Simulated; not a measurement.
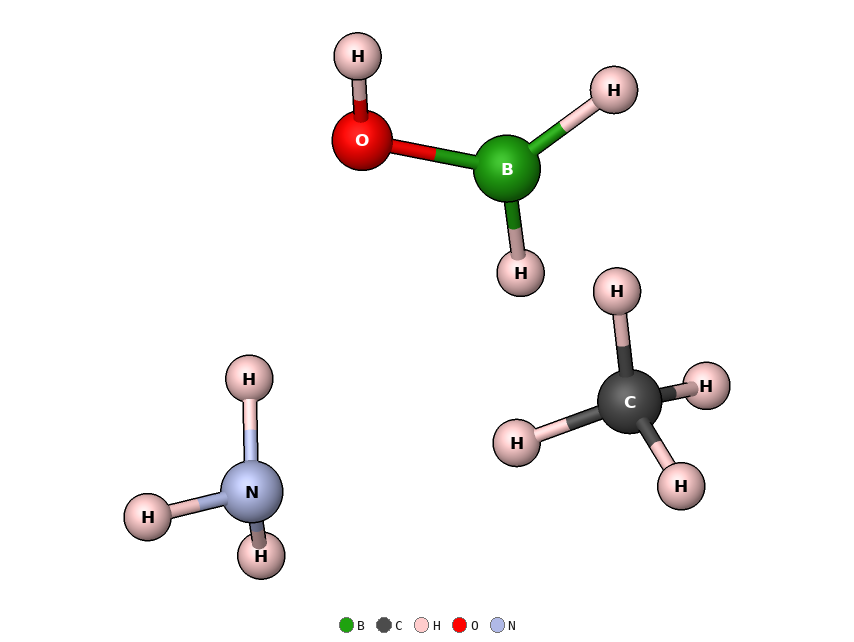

Sticks follow a distance rule. Harmonic vibrations computed with RKS PBE0-D4/def2-TZVP at a stationary point of the same level.

### How many imaginary frequencies does it have?

A minimum: no imaginary frequency, and the lowest mode lies at 32 cm⁻¹.

### How many vibrational modes are there, and where do they lie?

36 modes: 32, 38, 58, 68, 77, 90, 113, 121, 153, 158, 182, 273, 774, 888, 1044, 1052, 1178, 1181, 1317, 1340, 1342, 1375, 1559, 1560, 1665, 1683, 2564, 2665, 3029, 3150, 3152, 3156, 3494, 3619, 3631, 3876 cm⁻¹.

Time and hardware: the PBE0-D4/def2-TZVP vibrational analysis behind this (14 atoms in its input) took 2.3 min of wall time on 3 threads of Intel Xeon at 2.3 GHz. The host was shared with other jobs. The program was a development build.
